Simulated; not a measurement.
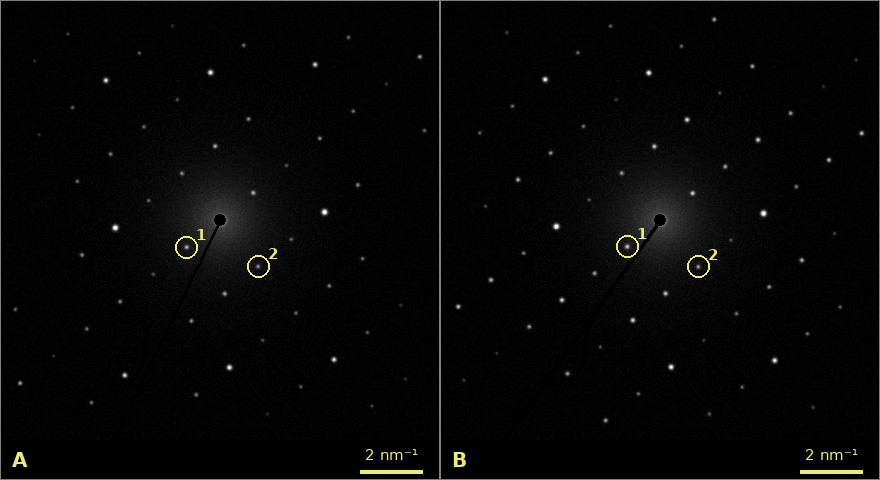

Kinematic electron diffraction patterns (200 kV, B = 0.5 Å², same scale) along [100] of the run's own cell, for the start and the end of one relaxation of Rb3As2 with DFT PBE, scalar-relativistic, plane waves, PAW. k mesh 6×6×6. The start is a generated model structure, and the relaxation ends in the nearest stationary point of its symmetry, not necessarily the ground state. Spot 1 is 0 0 -1 and spot 2 is 0 1 0 in both.

Start structure:

```
Rb As
1.0
     5.88716    0.00000    0.00000
    -2.94358    5.09843    0.00000
     0.00000    0.00000    7.12736
Rb As
3 2
Cartesian
  0.0000 0.0000 0.0000
  0.0000 3.3990 4.7756
  2.9436 1.6995 2.3518
  0.0000 3.3990 1.0182
  2.9436 1.6995 6.1091
```

Which pattern belongs to the start structure, and which to the relaxed one?

Answer. A is the start: its cell gives d(1) = 7.127 Å, d(2) = 5.098 Å and an angle of 90.0°. B is the relaxed structure, with d(1) = 7.261 Å (+1.9 %), d(2) = 5.067 Å (-0.6 %) and 90.0°.

Name reflections whose intensity changes strongly on relaxation.

Answer. 0 1 4 comes into sight; 0 0 2 goes from 1.3 to 11 % of the strongest spot; 0 1 -2 goes from 6.8 to 29 % of the strongest spot; 0 0 3 goes from 6.5 to 28 % of the strongest spot.

What did the relaxation do to the structure and the energy?

Answer. The volume changed by +0.6 % to 43.06 Å³ an atom; with the mean shift removed, the atoms moved by up to 0.35 Å relative to the cell; the space group stayed P-3m1 (No. 164); the free energy fell by 11 meV an atom. Relaxed cell: a = 5.851 Å, b = 5.851 Å, c = 7.261 Å, α = 90.00°, β = 90.00°, γ = 120.00°.

The PBE cell relaxation behind this (5 atoms in its input) took 2.1 min of wall time on one thread of Arm Neoverse V1, with a peak memory of 0.53 GiB. The command was `dft run input.yaml --threads 1 --pin off --max-ram 2560MiB --backend cpu --events-out ev --progress --plain --runs-dir out`. The host was shared, and the program was a development build.
